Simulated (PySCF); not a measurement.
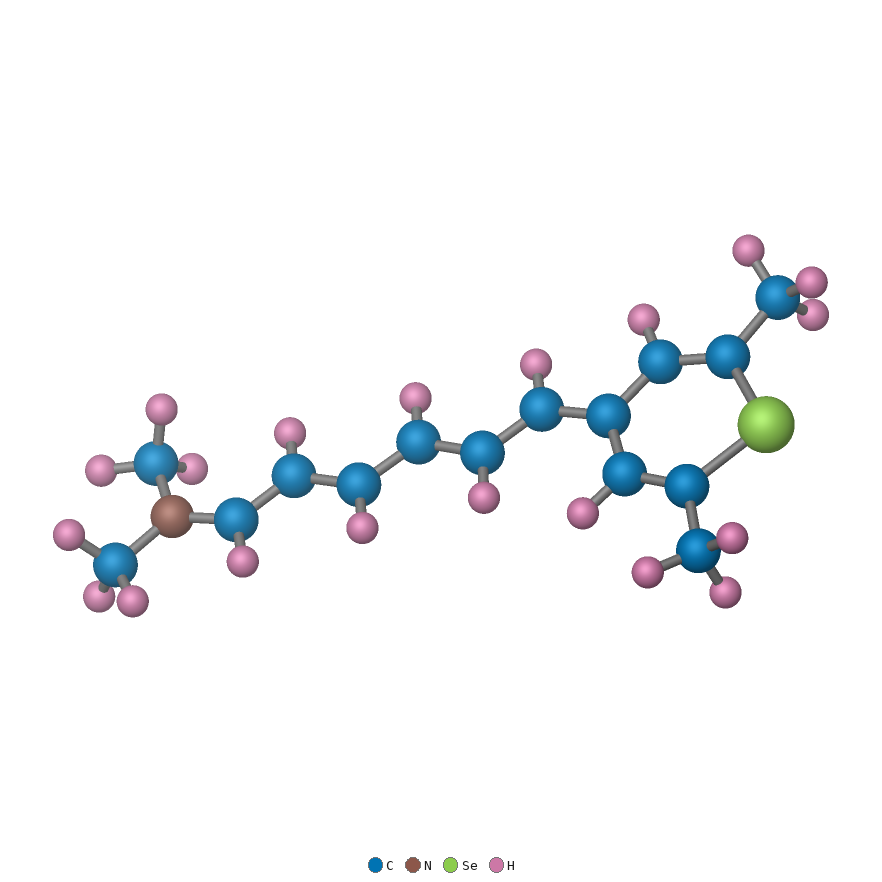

The species has charge +1 and is a spin singlet. The computed structure is the end point of a GFN2-xTB optimisation. No frequency run is at hand to confirm it as a minimum. Level of theory: PBE0/def2-SVP, gas phase (PySCF 2.14.0). Excitations: vertical, Tamm–Dancoff approximation.

Give the lowest vertical singlet excitation at this level.

3.08 eV.

Estimate the HOMO energy (Kohn–Sham orbital).

−8.29 eV.

Estimate the mean static polarisability.

371.3 bohr³.

Estimate the HOMO–LUMO gap.

2.50 eV.

The geometry is semi-empirical. Around Se such bond lengths and angles can be off by a tenth of an ångström or more and by several degrees, and values that hang on the shape move with them.

Timing: the PySCF run behind this (37 atoms in its input) took 1.7 min on one thread of Arm Neoverse V1, with a peak memory of 0.66 GiB. The host was shared, so the time is rough.
